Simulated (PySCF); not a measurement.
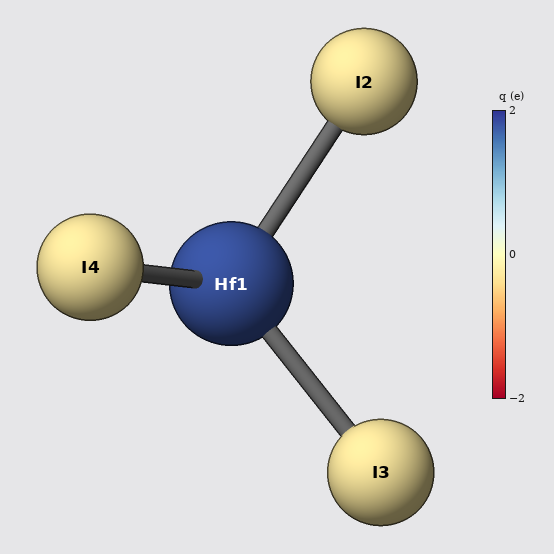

Atoms are coloured by their atomic polar tensor charges. Charge +1, singlet. Computed geometry: PBE0/def2-SVP with core potentials optimisation. Properties computed with RKS-based PBE0, Hf def2-SVP with ECP60, I def2-SVP with ECP28; scalar-relativistic core potentials; density fitting (PySCF 2.14.0).

List the atomic polar tensor charges.

```
atom  value (e)
 Hf1       1.79
  I2      −0.26
  I3      −0.26
  I4      −0.26
```

The search tried a few shapes and spins; others may lie lower.

Time and hardware: the PySCF run behind this (4 atoms in its input) took 49 s of wall time on 4 threads (processor not recorded).
